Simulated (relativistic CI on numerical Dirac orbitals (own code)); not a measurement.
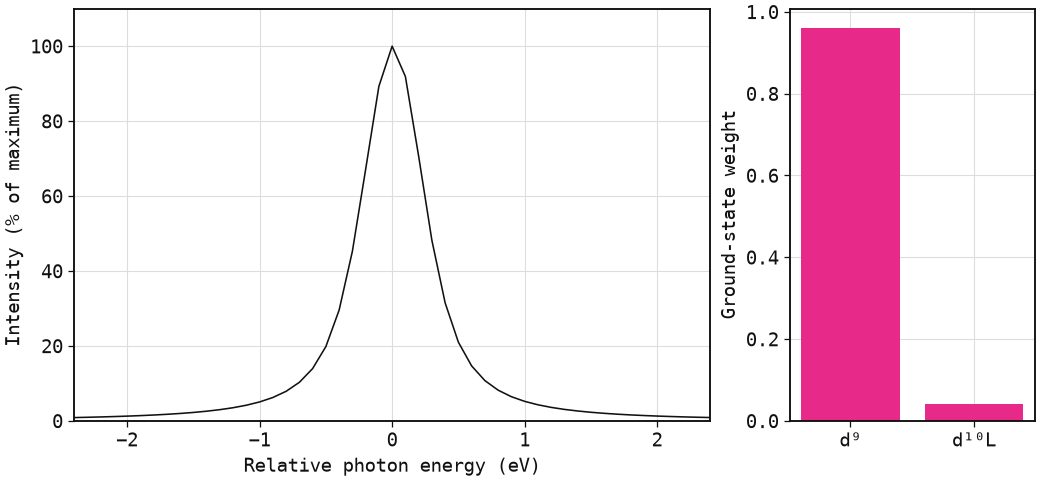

L₂,₃ X-ray absorption of nominal Cu²⁺ (d⁹) with Δ = 5.7, U_dd = 9.9, U_pd = 9.7, 10Dq = −0.35 (ligand 0), V(eg) = 0.75, V(t2g) = −1.27 eV, final-state hopping scaled by 0.9. Charge-transfer multiplet model of a cubic metal–ligand cluster, up to 1 ligand hole (L), atomic integrals computed for Dirac–Coulomb–Breit ions and scaled by 0.8, 20 K, Voigt broadening (Lorentzian 0.4 eV, Gaussian 0.3 eV). Energies are counted from the highest peak in the lower part of the range.

**Describe the spectrum and the ground state.**

The main maxima lie at 0.0 eV (100), heights in % of the largest. The ground state is 96 % d⁹ and 4 % d¹⁰L, with 9.04 d electrons and S = 0.50.
